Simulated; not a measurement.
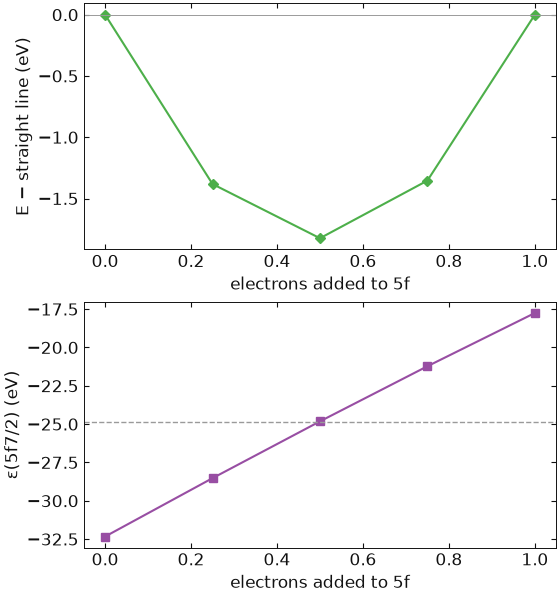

Level of theory: Dirac Kohn-Sham, BLYP, spin-unpolarised, spherical densities, finite nucleus. Computed with the in-house radial solver. The occupation of the 5f shell is varied from Es³⁺ ([Rn] 5f10 (5f5/2: 6, 5f7/2: 4)) to Es²⁺ ([Rn] 5f11 (5f5/2: 6, 5f7/2: 5)), with spherical fractional occupations. The plot shows the total energy less the straight line between the end points, and the eigenvalue of 5f7/2 (the dashed line is minus the energy to take the whole electron out).

### Is the energy convex or concave in the occupation, and by how much?

The curve is convex (below the straight line), with the largest deviation among the points computed, −1.82 eV, at 0.5. The end points differ by 24.9 eV, the energy to take the electron out. The eigenvalue, which is the slope of the energy (Janak's theorem), moves from −32.3 eV at 0 to −17.8 eV at 1; for a straight line it would stay constant, and a parabola would sag by an eighth of this change, scaled to a whole electron, 1.82 eV. Convexity is the mark of the delocalisation error, which puts fractional charges too low; for p, d and f shells the spherical spreading of the fraction adds to it.

Timing: 5 timed runs behind this took 0.21 to 0.23 s of wall time each (median 0.21 s), on one thread (processor not recorded).
